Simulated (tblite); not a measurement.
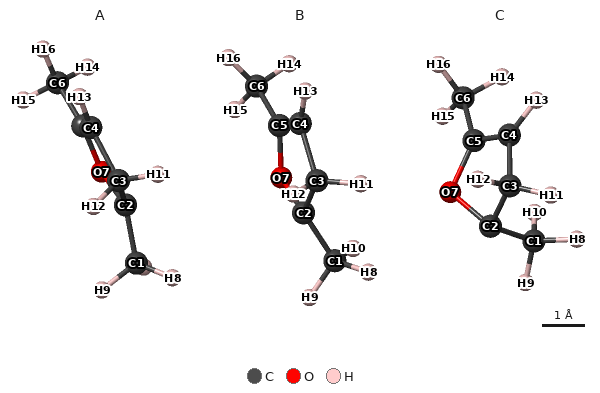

3 geometries from one relaxation of C₆H₉O (multiplicity 2), in shuffled order. The picture is a ball-and-stick view, seen from a free direction.

Method: tblite, GFN2-xTB geometry optimisation, gas phase. 

**Put them in the order of the run, from the start to the converged end.**

C, B, A. They are steps 0, 25, 110, at +1.595 eV, +0.170 eV relative to the last. The largest move after the best rigid fit is that of O7, 1.60 Å. By element the largest moves are O 1.60 Å, H 1.56 Å, C 1.15 Å. Among the contacts that change: C2–O7 1.441 → 1.373 Å, C1–H9 1.128 → 1.098 Å, C1–H10 1.116 → 1.087 Å, C1–C2 1.508 → 1.480 Å. Among the angles between lasting bonds that change: C1–C2–C3 113.5° → 127.3°, C6–C5–O7 128.9° → 116.9°, C3–C2–O7 98.7° → 110.3°. Groups turn about C5–C6 by about 75°. After 110 geometry steps the energy has fallen by 1.595 eV.

The GFN2-xTB geometry optimisation behind this (16 atoms in its input) took 0.57 s of wall time on one thread of Arm Neoverse V1, with a peak memory of 0.18 GiB. The host was shared, so the time is rough.
